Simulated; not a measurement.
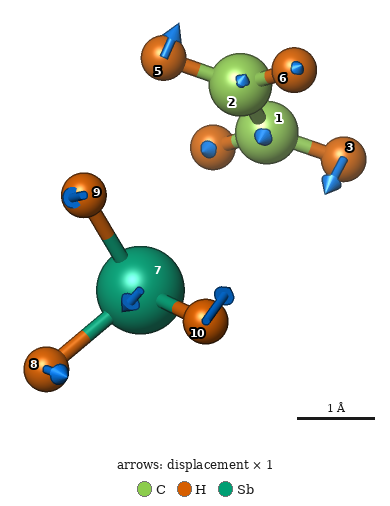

A relaxation of C2H7Sb (coarse preliminary run). The starting structure is drawn; blue arrows show the displacements, at their true length. The two geometries are superimposed by the best rigid fit.

The picture is a ball-and-stick view, seen from a free direction.

Theory: RKS PBE-D4/def2-SVP.

Input
```yaml
crystal:
  periodic: [false, false, false]
  atoms:
    - {symbol: C, position_ang: [-0.544900, 0.243100, -1.955800]}
    - {symbol: C, position_ang: [0.544800, -0.243000, -1.399700]}
    - {symbol: H, position_ang: [-1.346900, -0.393400, -2.292500]}
    - {symbol: H, position_ang: [-0.689000, 1.301300, -2.101000]}
    - {symbol: H, position_ang: [1.347900, 0.393000, -1.064800]}
    - {symbol: H, position_ang: [0.688200, -1.301000, -1.253100]}
    - {symbol: Sb, position_ang: [-0.354000, 0.183500, 1.889600]}
    - {symbol: H, position_ang: [-0.432800, 1.016100, 3.350600]}
    - {symbol: H, position_ang: [1.313600, 0.058900, 2.083600]}
    - {symbol: H, position_ang: [-0.526800, -1.258500, 2.743100]}
basis:
  gaussian: {orbitals: def2-SVP}
hamiltonian: {xc: pbe, dispersion: d4}
relax: {f_tol: 0.03, max_steps: 250}
```

Run as
```bash
dft run in.yaml --threads 4 --pin off --events-out ev --progress --plain --max-ram 9574MiB
```

**Describe the change and its energy.**

H10 moves most after the best rigid fit: 0.97 Å. Largest moves by element: H 0.97 Å, Sb 0.50 Å, C 0.33 Å. Among the contacts that change: Sb7–H8 1.683 → 1.741 Å, Sb7–H10 1.685 → 1.732 Å, C1–C2 1.316 → 1.343 Å, C1–H3 1.078 → 1.103 Å. The energy falls by 23.0 kJ/mol in 13 geometry steps. Largest force component: 0.9 eV/Å at the start, 0.03 eV/Å at the end.

Limits of the set-up: the start holds two separate molecules, 3.2 Å apart at their closest, whose relative position is a soft coordinate.

A run of the calculation behind this (10 atoms in its input) took 11 s on 4 threads of Arm Neoverse V1. The host was shared with other jobs. The program was a development build.
